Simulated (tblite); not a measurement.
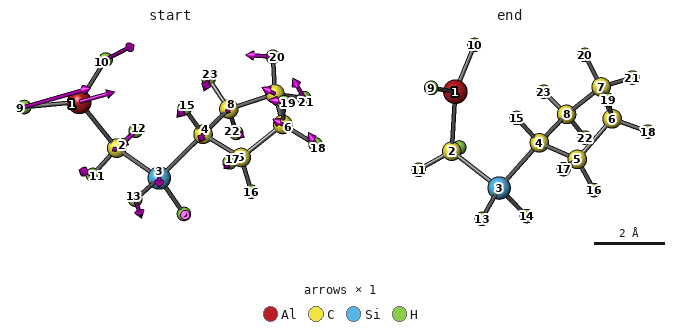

The structure of C6H15AlSi before (left) and after (right) a relaxation, at one scale. The purple arrows give the displacements, at their true length.

The picture is a ball-and-stick view, seen at a tilt.

Computed with GFN2-xTB geometry optimisation, gas phase in tblite. 

Q: Summarise the run.

A: The atom that moves furthest after the best rigid fit is H9 (2.41 Å). Largest moves by element: H 2.41 Å, Al 1.07 Å, C 0.47 Å, Si 0.39 Å. Some distances before and after: Al1–H15 3.332 → 2.208 Å, Al1–C4 3.753 → 2.878 Å, Al1–H10 1.604 → 1.554 Å, C2–Si3 1.859 → 1.906 Å. Among the angles between lasting bonds that change: Al1–C2–Si3 111.1° → 102.5°, C2–Si3–C4 110.0° → 103.2°, Al1–C2–H11 109.0° → 115.8°. Among other motions, torsion angles change about Al1–C2 by about 45°, C2–Si3 by about 40°. After 204 geometry steps the energy has fallen by 0.361 eV.

The GFN2-xTB geometry optimisation behind this (23 atoms in its input) took 3.7 s of wall time on one thread of Arm Neoverse N1, with a peak memory of 0.19 GiB. The host was shared with other jobs, which can slow a run.
